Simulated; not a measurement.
BSiH₇SO₂: molecular dynamics (part 1 of 5)

System: BSiH₇SO₂.
Method: RKS PBE0-D4/def2-SVP.

It belongs to a series of runs on one base structure; here: dynamics from the highest image of the converged band.

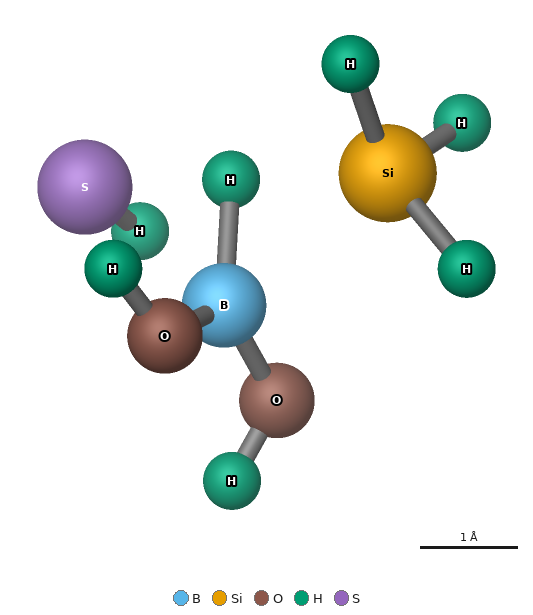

Figure 1. The input geometry (ball-and-stick view, seen at a tilt).

## The input
```yaml
crystal:
  periodic: [false, false, false]
  atoms:
    - { symbol: B, position_ang: [-0.663065, -0.146436, -0.04634] }
    - { symbol: Si, position_ang: [1.51293, -0.528028, 0.164956] }
    - { symbol: O, position_ang: [-0.94091, -0.50537, -1.342584] }
    - { symbol: O, position_ang: [-1.323836, -0.752581, 1.003604] }
    - { symbol: H, position_ang: [0.282191, 0.882337, 0.112989] }
    - { symbol: S, position_ang: [-0.878448, 2.096269, 0.172829] }
    - { symbol: H, position_ang: [2.009684, -0.243309, 1.546178] }
    - { symbol: H, position_ang: [2.431098, 0.091509, -0.836425] }
    - { symbol: H, position_ang: [1.432794, -2.002326, -0.052518] }
    - { symbol: H, position_ang: [-1.850344, -0.819833, -1.413497] }
    - { symbol: H, position_ang: [-1.23585, -0.316863, 1.855068] }
    - { symbol: H, position_ang: [-0.776343, 2.244732, -1.164261] }
basis:
  gaussian: { orbitals: def2-SVP }
hamiltonian:
  xc: pbe0
  dispersion: d4
md:
  timestep: 0.5
  n_steps: 200
  ensemble: nve
  temperature: 300.0
  initial_velocities: maxwell_boltzmann
  seed: 12202
```

Command:
```bash
dft run input.yaml --threads 2 --pin off --max-ram 3072MiB --backend cpu --events-out ev --progress --plain --runs-dir out
```

## What the program printed
```
Engine: dft, aarch64-unknown-linux-gnu
Functional definition: PBE0
  parameter a = 0.25
  parameter kappa = 0.804
  parameter beta = 0.06672455060314922
  exchange = (1 - a)*pbe_x(kappa = kappa, mu = beta*pi^2/3) + a*exact_x
  correlation = pbe_c(beta = beta)
1177 factors; integrals over basis functions are off by at most 3.8e-4 eV
mean field evaluation 1: about -23570.4042 eV, gradient 5.8e1 eV
mean field evaluation 2: about -23562.2535 eV, gradient 8.8e1 eV
mean field evaluation 4: about -23576.3286 eV, gradient 2.9e0 eV
mean field evaluation 8: about -23576.3936 eV, gradient 8.2e-2 eV
mean field evaluation 16: about -23576.3936 eV, gradient 1.0e-5 eV
mean field -23576.39357500 eV, -866.4164832279 hartree, gradient 1.0e-5 eV, S^2 0.000000; 0 other end points of the search recorded, 0 dependent functions left out
the calculation of the forces begins
reference -23576.39360168 eV, -866.4164842081 hartree; 29, 29 occupied and 84, 84 virtual orbitals, 1177 factors
md step     0: t =     0.00 fs  T =   300.0 K  F+E_penalty+E_count = -23576.63282014 eV  E_kin = 0.387780 eV  conserved = -23576.24504014 eV  (27 SCF iters)
these checks for a lower state are left out or cut short: starts, cluster_reference, orbital_swaps, neighbouring_geometries, increment
1177 factors; integrals over basis functions are off by at most 3.8e-4 eV
mean field -23576.38636792 eV, -866.4162183723 hartree, gradient 2.3e-5 eV, S^2 0.000000; 0 other end points of the search recorded, 0 dependent functions left out
the calculation of the forces begins
reference -23576.38639467 eV, -866.4162193555 hartree; 29, 29 occupied and 84, 84 virtual orbitals, 1177 factors
md step     1: t =     0.50 fs  T =   294.6 K  F+E_penalty+E_count = -23576.62560250 eV  E_kin = 0.380753 eV  conserved = -23576.24484936 eV  (30 SCF iters, 3 dispersion substeps)
[... from here on the SCF iterations and repeated set-up lines of each step are left out, up to the last step ...]
md step     2: t =     1.00 fs  T =   280.0 K  F+E_penalty+E_count = -23576.60644236 eV  E_kin = 0.361984 eV  conserved = -23576.24445833 eV  (30 SCF iters, 3 dispersion substeps)
md step     3: t =     1.50 fs  T =   260.9 K  F+E_penalty+E_count = -23576.58125125 eV  E_kin = 0.337203 eV  conserved = -23576.24404817 eV  (30 SCF iters, 3 dispersion substeps)
md step     4: t =     2.00 fs  T =   241.8 K  F+E_penalty+E_count = -23576.55631857 eV  E_kin = 0.312533 eV  conserved = -23576.24378603 eV  (30 SCF iters, 3 dispersion substeps)
md step     5: t =     2.50 fs  T =   225.9 K  F+E_penalty+E_count = -23576.53574616 eV  E_kin = 0.292005 eV  conserved = -23576.24374103 eV  (30 SCF iters, 3 dispersion substeps)
md step     6: t =     3.00 fs  T =   213.9 K  F+E_penalty+E_count = -23576.52033973 eV  E_kin = 0.276471 eV  conserved = -23576.24386916 eV  (30 SCF iters, 3 dispersion substeps)
md step     7: t =     3.50 fs  T =   204.4 K  F+E_penalty+E_count = -23576.50823578 eV  E_kin = 0.264177 eV  conserved = -23576.24405888 eV  (30 SCF iters, 3 dispersion substeps)
md step     8: t =     4.00 fs  T =   195.3 K  F+E_penalty+E_count = -23576.49658176 eV  E_kin = 0.252383 eV  conserved = -23576.24419893 eV  (29 SCF iters, 3 dispersion substeps)
md step     9: t =     4.50 fs  T =   184.9 K  F+E_penalty+E_count = -23576.48328144 eV  E_kin = 0.239066 eV  conserved = -23576.24421546 eV  (30 SCF iters, 3 dispersion substeps)
md step    10: t =     5.00 fs  T =   173.4 K  F+E_penalty+E_count = -23576.46817061 eV  E_kin = 0.224083 eV  conserved = -23576.24408791 eV  (30 SCF iters, 3 dispersion substeps)
md step    11: t =     5.50 fs  T =   162.0 K  F+E_penalty+E_count = -23576.45330721 eV  E_kin = 0.209441 eV  conserved = -23576.24386647 eV  (31 SCF iters, 3 dispersion substeps)
md step    12: t =     6.00 fs  T =   153.5 K  F+E_penalty+E_count = -23576.44213140 eV  E_kin = 0.198456 eV  conserved = -23576.24367529 eV  (31 SCF iters, 3 dispersion substeps)
md step    13: t =     6.50 fs  T =   150.0 K  F+E_penalty+E_count = -23576.43752908 eV  E_kin = 0.193869 eV  conserved = -23576.24366006 eV  (31 SCF iters, 3 dispersion substeps)
md step    14: t =     7.00 fs  T =   151.4 K  F+E_penalty+E_count = -23576.43964629 eV  E_kin = 0.195762 eV  conserved = -23576.24388410 eV  (31 SCF iters, 3 dispersion substeps)
md step    15: t =     7.50 fs  T =   155.3 K  F+E_penalty+E_count = -23576.44500519 eV  E_kin = 0.200752 eV  conserved = -23576.24425342 eV  (31 SCF iters, 3 dispersion substeps)
md step    16: t =     8.00 fs  T =   157.4 K  F+E_penalty+E_count = -23576.44796445 eV  E_kin = 0.203402 eV  conserved = -23576.24456258 eV  (31 SCF iters, 3 dispersion substeps)
md step    17: t =     8.50 fs  T =   154.1 K  F+E_penalty+E_count = -23576.44384376 eV  E_kin = 0.199217 eV  conserved = -23576.24462655 eV  (28 SCF iters, 3 dispersion substeps)
md step    18: t =     9.00 fs  T =   144.9 K  F+E_penalty+E_count = -23576.43170710 eV  E_kin = 0.187303 eV  conserved = -23576.24440404 eV  (30 SCF iters, 3 dispersion substeps)
md step    19: t =     9.50 fs  T =   132.3 K  F+E_penalty+E_count = -23576.41499599 eV  E_kin = 0.170979 eV  conserved = -23576.24401673 eV  (30 SCF iters, 3 dispersion substeps)
md step    20: t =    10.00 fs  T =   120.7 K  F+E_penalty+E_count = -23576.39969190 eV  E_kin = 0.156026 eV  conserved = -23576.24366620 eV  (31 SCF iters, 3 dispersion substeps)
md step    21: t =    10.50 fs  T =   114.3 K  F+E_penalty+E_count = -23576.39124470 eV  E_kin = 0.147736 eV  conserved = -23576.24350903 eV  (31 SCF iters, 3 dispersion substeps)
md step    22: t =    11.00 fs  T =   114.9 K  F+E_penalty+E_count = -23576.39215023 eV  E_kin = 0.148572 eV  conserved = -23576.24357835 eV  (31 SCF iters, 3 dispersion substeps)
md step    23: t =    11.50 fs  T =   121.9 K  F+E_penalty+E_count = -23576.40137734 eV  E_kin = 0.157577 eV  conserved = -23576.24380049 eV  (31 SCF iters, 3 dispersion substeps)
md step    24: t =    12.00 fs  T =   132.6 K  F+E_penalty+E_count = -23576.41545061 eV  E_kin = 0.171383 eV  conserved = -23576.24406742 eV  (31 SCF iters, 3 dispersion substeps)
md step    25: t =    12.50 fs  T =   143.8 K  F+E_penalty+E_count = -23576.43014298 eV  E_kin = 0.185853 eV  conserved = -23576.24428958 eV  (31 SCF iters, 3 dispersion substeps)
md step    26: t =    13.00 fs  T =   152.8 K  F+E_penalty+E_count = -23576.44194330 eV  E_kin = 0.197538 eV  conserved = -23576.24440563 eV  (31 SCF iters, 3 dispersion substeps)
md step    27: t =    13.50 fs  T =   158.3 K  F+E_penalty+E_count = -23576.44906418 eV  E_kin = 0.204682 eV  conserved = -23576.24438235 eV  (31 SCF iters, 3 dispersion substeps)
md step    28: t =    14.00 fs  T =   160.7 K  F+E_penalty+E_count = -23576.45193060 eV  E_kin = 0.207695 eV  conserved = -23576.24423536 eV  (31 SCF iters, 3 dispersion substeps)
md step    29: t =    14.50 fs  T =   161.5 K  F+E_penalty+E_count = -23576.45284755 eV  E_kin = 0.208794 eV  conserved = -23576.24405402 eV  (31 SCF iters, 3 dispersion substeps)
md step    30: t =    15.00 fs  T =   162.9 K  F+E_penalty+E_count = -23576.45456470 eV  E_kin = 0.210592 eV  conserved = -23576.24397241 eV  (31 SCF iters, 3 dispersion substeps)
md step    31: t =    15.50 fs  T =   165.7 K  F+E_penalty+E_count = -23576.45824486 eV  E_kin = 0.214170 eV  conserved = -23576.24407463 eV  (31 SCF iters, 3 dispersion substeps)
md step    32: t =    16.00 fs  T =   168.6 K  F+E_penalty+E_count = -23576.46227455 eV  E_kin = 0.217973 eV  conserved = -23576.24430118 eV  (31 SCF iters, 3 dispersion substeps)
md step    33: t =    16.50 fs  T =   169.2 K  F+E_penalty+E_count = -23576.46317769 eV  E_kin = 0.218698 eV  conserved = -23576.24447969 eV  (31 SCF iters, 3 dispersion substeps)
md step    34: t =    17.00 fs  T =   165.4 K  F+E_penalty+E_count = -23576.45820286 eV  E_kin = 0.213748 eV  conserved = -23576.24445483 eV  (31 SCF iters, 3 dispersion substeps)
md step    35: t =    17.50 fs  T =   157.4 K  F+E_penalty+E_count = -23576.44765059 eV  E_kin = 0.203441 eV  conserved = -23576.24420919 eV  (31 SCF iters, 3 dispersion substeps)
md step    36: t =    18.00 fs  T =   148.0 K  F+E_penalty+E_count = -23576.43516355 eV  E_kin = 0.191294 eV  conserved = -23576.24386945 eV  (28 SCF iters, 3 dispersion substeps)
md step    37: t =    18.50 fs  T =   141.0 K  F+E_penalty+E_count = -23576.42584622 eV  E_kin = 0.182236 eV  conserved = -23576.24360987 eV  (31 SCF iters, 3 dispersion substeps)
md step    38: t =    19.00 fs  T =   139.3 K  F+E_penalty+E_count = -23576.42364390 eV  E_kin = 0.180106 eV  conserved = -23576.24353744 eV  (31 SCF iters, 3 dispersion substeps)
md step    39: t =    19.50 fs  T =   143.9 K  F+E_penalty+E_count = -23576.42970124 eV  E_kin = 0.186054 eV  conserved = -23576.24364747 eV  (31 SCF iters, 3 dispersion substeps)
md step    40: t =    20.00 fs  T =   153.6 K  F+E_penalty+E_count = -23576.44238458 eV  E_kin = 0.198523 eV  conserved = -23576.24386200 eV  (31 SCF iters, 3 dispersion substeps)
md step    41: t =    20.50 fs  T =   165.8 K  F+E_penalty+E_count = -23576.45842238 eV  E_kin = 0.214329 eV  conserved = -23576.24409337 eV  (31 SCF iters, 3 dispersion substeps)
md step    42: t =    21.00 fs  T =   177.9 K  F+E_penalty+E_count = -23576.47425297 eV  E_kin = 0.229977 eV  conserved = -23576.24427622 eV  (31 SCF iters, 3 dispersion substeps)
md step    43: t =    21.50 fs  T =   187.8 K  F+E_penalty+E_count = -23576.48709557 eV  E_kin = 0.242732 eV  conserved = -23576.24436323 eV  (30 SCF iters, 3 dispersion substeps)
md step    44: t =    22.00 fs  T =   194.5 K  F+E_penalty+E_count = -23576.49572305 eV  E_kin = 0.251399 eV  conserved = -23576.24432404 eV  (30 SCF iters, 3 dispersion substeps)
md step    45: t =    22.50 fs  T =   198.6 K  F+E_penalty+E_count = -23576.50089800 eV  E_kin = 0.256728 eV  conserved = -23576.24417008 eV  (30 SCF iters, 3 dispersion substeps)
md step    46: t =    23.00 fs  T =   202.0 K  F+E_penalty+E_count = -23576.50511935 eV  E_kin = 0.261139 eV  conserved = -23576.24398044 eV  (29 SCF iters, 3 dispersion substeps)
md step    47: t =    23.50 fs  T =   206.9 K  F+E_penalty+E_count = -23576.51135160 eV  E_kin = 0.267472 eV  conserved = -23576.24387972 eV  (30 SCF iters, 3 dispersion substeps)
md step    48: t =    24.00 fs  T =   214.5 K  F+E_penalty+E_count = -23576.52115168 eV  E_kin = 0.277205 eV  conserved = -23576.24394652 eV  (30 SCF iters, 3 dispersion substeps)
md step    49: t =    24.50 fs  T =   223.9 K  F+E_penalty+E_count = -23576.53354155 eV  E_kin = 0.289412 eV  conserved = -23576.24412968 eV  (30 SCF iters, 3 dispersion substeps)
md step    50: t =    25.00 fs  T =   233.3 K  F+E_penalty+E_count = -23576.54581239 eV  E_kin = 0.301542 eV  conserved = -23576.24427056 eV  (29 SCF iters, 3 dispersion substeps)
md step    51: t =    25.50 fs  T =   241.1 K  F+E_penalty+E_count = -23576.55589685 eV  E_kin = 0.311669 eV  conserved = -23576.24422809 eV  (31 SCF iters, 3 dispersion substeps)
md step    52: t =    26.00 fs  T =   247.9 K  F+E_penalty+E_count = -23576.56447280 eV  E_kin = 0.320479 eV  conserved = -23576.24399405 eV  (31 SCF iters, 3 dispersion substeps)
md step    53: t =    26.50 fs  T =   256.4 K  F+E_penalty+E_count = -23576.57511119 eV  E_kin = 0.331415 eV  conserved = -23576.24369636 eV  (30 SCF iters, 3 dispersion substeps)
md step    54: t =    27.00 fs  T =   269.9 K  F+E_penalty+E_count = -23576.59237541 eV  E_kin = 0.348873 eV  conserved = -23576.24350280 eV  (31 SCF iters, 3 dispersion substeps)
md step    55: t =    27.50 fs  T =   290.7 K  F+E_penalty+E_count = -23576.61929060 eV  E_kin = 0.375783 eV  conserved = -23576.24350733 eV  (28 SCF iters, 3 dispersion substeps)
md step    56: t =    28.00 fs  T =   318.9 K  F+E_penalty+E_count = -23576.65586746 eV  E_kin = 0.412178 eV  conserved = -23576.24368932 eV  (31 SCF iters, 3 dispersion substeps)
md step    57: t =    28.50 fs  T =   352.3 K  F+E_penalty+E_count = -23576.69934175 eV  E_kin = 0.455386 eV  conserved = -23576.24395553 eV  (31 SCF iters, 3 dispersion substeps)
md step    58: t =    29.00 fs  T =   387.9 K  F+E_penalty+E_count = -23576.74555211 eV  E_kin = 0.501341 eV  conserved = -23576.24421094 eV  (31 SCF iters, 3 dispersion substeps)
md step    59: t =    29.50 fs  T =   422.4 K  F+E_penalty+E_count = -23576.79043790 eV  E_kin = 0.546046 eV  conserved = -23576.24439225 eV  (31 SCF iters, 3 dispersion substeps)
md step    60: t =    30.00 fs  T =   453.8 K  F+E_penalty+E_count = -23576.83109240 eV  E_kin = 0.586628 eV  conserved = -23576.24446419 eV  (31 SCF iters, 3 dispersion substeps)
md step    61: t =    30.50 fs  T =   481.2 K  F+E_penalty+E_count = -23576.86636749 eV  E_kin = 0.621958 eV  conserved = -23576.24440968 eV  (31 SCF iters, 3 dispersion substeps)
md step    62: t =    31.00 fs  T =   505.1 K  F+E_penalty+E_count = -23576.89713700 eV  E_kin = 0.652896 eV  conserved = -23576.24424062 eV  (31 SCF iters, 3 dispersion substeps)
md step    63: t =    31.50 fs  T =   527.6 K  F+E_penalty+E_count = -23576.92604475 eV  E_kin = 0.682021 eV  conserved = -23576.24402327 eV  (31 SCF iters, 3 dispersion substeps)
md step    64: t =    32.00 fs  T =   551.2 K  F+E_penalty+E_count = -23576.95641857 eV  E_kin = 0.712545 eV  conserved = -23576.24387395 eV  (31 SCF iters, 3 dispersion substeps)
md step    65: t =    32.50 fs  T =   577.6 K  F+E_penalty+E_count = -23576.99050699 eV  E_kin = 0.746617 eV  conserved = -23576.24389007 eV  (31 SCF iters, 3 dispersion substeps)
md step    66: t =    33.00 fs  T =   606.5 K  F+E_penalty+E_count = -23577.02806765 eV  E_kin = 0.784004 eV  conserved = -23576.24406370 eV  (31 SCF iters, 3 dispersion substeps)
md step    67: t =    33.50 fs  T =   636.1 K  F+E_penalty+E_count = -23577.06653856 eV  E_kin = 0.822269 eV  conserved = -23576.24426977 eV  (31 SCF iters, 3 dispersion substeps)
md step    68: t =    34.00 fs  T =   664.2 K  F+E_penalty+E_count = -23577.10291143 eV  E_kin = 0.858551 eV  conserved = -23576.24436044 eV  (30 SCF iters, 3 dispersion substeps)
md step    69: t =    34.50 fs  T =   689.8 K  F+E_penalty+E_count = -23577.13589975 eV  E_kin = 0.891612 eV  conserved = -23576.24428807 eV  (30 SCF iters, 3 dispersion substeps)
md step    70: t =    35.00 fs  T =   713.7 K  F+E_penalty+E_count = -23577.16665731 eV  E_kin = 0.922523 eV  conserved = -23576.24413448 eV  (30 SCF iters, 3 dispersion substeps)
md step    71: t =    35.50 fs  T =   737.7 K  F+E_penalty+E_count = -23577.19759225 eV  E_kin = 0.953560 eV  conserved = -23576.24403237 eV  (30 SCF iters, 3 dispersion substeps)
md step    72: t =    36.00 fs  T =   763.1 K  F+E_penalty+E_count = -23577.23040011 eV  E_kin = 0.986341 eV  conserved = -23576.24405878 eV  (30 SCF iters, 3 dispersion substeps)
md step    73: t =    36.50 fs  T =   789.6 K  F+E_penalty+E_count = -23577.26487399 eV  E_kin = 1.020680 eV  conserved = -23576.24419398 eV  (30 SCF iters, 3 dispersion substeps)
md step    74: t =    37.00 fs  T =   816.0 K  F+E_penalty+E_count = -23577.29912408 eV  E_kin = 1.054759 eV  conserved = -23576.24436534 eV  (28 SCF iters, 3 dispersion substeps)
md step    75: t =    37.50 fs  T =   840.3 K  F+E_penalty+E_count = -23577.33063246 eV  E_kin = 1.086125 eV  conserved = -23576.24450790 eV  (30 SCF iters, 3 dispersion substeps)
md step    76: t =    38.00 fs  T =   860.8 K  F+E_penalty+E_count = -23577.35724307 eV  E_kin = 1.112652 eV  conserved = -23576.24459099 eV  (30 SCF iters, 3 dispersion substeps)
md step    77: t =    38.50 fs  T =   876.6 K  F+E_penalty+E_count = -23577.37768573 eV  E_kin = 1.133085 eV  conserved = -23576.24460104 eV  (30 SCF iters, 3 dispersion substeps)
md step    78: t =    39.00 fs  T =   887.6 K  F+E_penalty+E_count = -23577.39182573 eV  E_kin = 1.147303 eV  conserved = -23576.24452239 eV  (30 SCF iters, 3 dispersion substeps)
md step    79: t =    39.50 fs  T =   894.7 K  F+E_penalty+E_count = -23577.40089682 eV  E_kin = 1.156552 eV  conserved = -23576.24434459 eV  (30 SCF iters, 3 dispersion substeps)
md step    80: t =    40.00 fs  T =   900.1 K  F+E_penalty+E_count = -23577.40760210 eV  E_kin = 1.163506 eV  conserved = -23576.24409652 eV  (29 SCF iters, 3 dispersion substeps)
md step    81: t =    40.50 fs  T =   906.5 K  F+E_penalty+E_count = -23577.41561215 eV  E_kin = 1.171744 eV  conserved = -23576.24386861 eV  (30 SCF iters, 3 dispersion substeps)
md step    82: t =    41.00 fs  T =   916.3 K  F+E_penalty+E_count = -23577.42819441 eV  E_kin = 1.184419 eV  conserved = -23576.24377574 eV  (29 SCF iters, 3 dispersion substeps)
md step    83: t =    41.50 fs  T =   930.4 K  F+E_penalty+E_count = -23577.44655210 eV  E_kin = 1.202683 eV  conserved = -23576.24386890 eV  (30 SCF iters, 3 dispersion substeps)
md step    84: t =    42.00 fs  T =   947.7 K  F+E_penalty+E_count = -23577.46913967 eV  E_kin = 1.225061 eV  conserved = -23576.24407891 eV  (29 SCF iters, 3 dispersion substeps)
md step    85: t =    42.50 fs  T =   965.8 K  F+E_penalty+E_count = -23577.49271552 eV  E_kin = 1.248448 eV  conserved = -23576.24426755 eV  (29 SCF iters, 3 dispersion substeps)
md step    86: t =    43.00 fs  T =   982.5 K  F+E_penalty+E_count = -23577.51437921 eV  E_kin = 1.270035 eV  conserved = -23576.24434406 eV  (29 SCF iters, 3 dispersion substeps)
md step    87: t =    43.50 fs  T =   996.9 K  F+E_penalty+E_count = -23577.53293889 eV  E_kin = 1.288613 eV  conserved = -23576.24432584 eV  (30 SCF iters, 3 dispersion substeps)
md step    88: t =    44.00 fs  T =  1009.1 K  F+E_penalty+E_count = -23577.54871494 eV  E_kin = 1.304421 eV  conserved = -23576.24429395 eV  (30 SCF iters, 3 dispersion substeps)
md step    89: t =    44.50 fs  T =  1019.7 K  F+E_penalty+E_count = -23577.56238636 eV  E_kin = 1.318082 eV  conserved = -23576.24430464 eV  (29 SCF iters, 3 dispersion substeps)
md step    90: t =    45.00 fs  T =  1028.8 K  F+E_penalty+E_count = -23577.57412630 eV  E_kin = 1.329775 eV  conserved = -23576.24435083 eV  (29 SCF iters, 3 dispersion substeps)
md step    91: t =    45.50 fs  T =  1036.1 K  F+E_penalty+E_count = -23577.58361094 eV  E_kin = 1.339216 eV  conserved = -23576.24439471 eV  (30 SCF iters, 3 dispersion substeps)
md step    92: t =    46.00 fs  T =  1041.4 K  F+E_penalty+E_count = -23577.59050959 eV  E_kin = 1.346097 eV  conserved = -23576.24441253 eV  (30 SCF iters, 3 dispersion substeps)
md step    93: t =    46.50 fs  T =  1044.7 K  F+E_penalty+E_count = -23577.59481525 eV  E_kin = 1.350410 eV  conserved = -23576.24440488 eV  (27 SCF iters, 3 dispersion substeps)
md step    94: t =    47.00 fs  T =  1046.3 K  F+E_penalty+E_count = -23577.59682627 eV  E_kin = 1.352444 eV  conserved = -23576.24438265 eV  (30 SCF iters, 3 dispersion substeps)
md step    95: t =    47.50 fs  T =  1046.5 K  F+E_penalty+E_count = -23577.59702788 eV  E_kin = 1.352691 eV  conserved = -23576.24433677 eV  (30 SCF iters, 3 dispersion substeps)
md step    96: t =    48.00 fs  T =  1045.9 K  F+E_penalty+E_count = -23577.59621218 eV  E_kin = 1.351964 eV  conserved = -23576.24424837 eV  (30 SCF iters, 3 dispersion substeps)
md step    97: t =    48.50 fs  T =  1045.7 K  F+E_penalty+E_count = -23577.59575097 eV  E_kin = 1.351635 eV  conserved = -23576.24411587 eV  (31 SCF iters, 3 dispersion substeps)
md step    98: t =    49.00 fs  T =  1047.2 K  F+E_penalty+E_count = -23577.59757231 eV  E_kin = 1.353577 eV  conserved = -23576.24399500 eV  (30 SCF iters, 3 dispersion substeps)
md step    99: t =    49.50 fs  T =  1051.7 K  F+E_penalty+E_count = -23577.60335139 eV  E_kin = 1.359384 eV  conserved = -23576.24396704 eV  (29 SCF iters, 3 dispersion substeps)
md step   100: t =    50.00 fs  T =  1059.2 K  F+E_penalty+E_count = -23577.61323025 eV  E_kin = 1.369139 eV  conserved = -23576.24409078 eV  (29 SCF iters, 3 dispersion substeps)
md step   101: t =    50.50 fs  T =  1068.2 K  F+E_penalty+E_count = -23577.62506096 eV  E_kin = 1.380750 eV  conserved = -23576.24431108 eV  (29 SCF iters, 3 dispersion substeps)
md step   102: t =    51.00 fs  T =  1075.9 K  F+E_penalty+E_count = -23577.63523259 eV  E_kin = 1.390729 eV  conserved = -23576.24450333 eV  (30 SCF iters, 3 dispersion substeps)
```

The PBE0-D4/def2-SVP dynamics run behind this (12 atoms in its input) needed 8.7 min of wall time on 2 threads of Arm Neoverse V2, with a peak memory of 0.26 GiB. The host was shared with other jobs. The program was a development build.
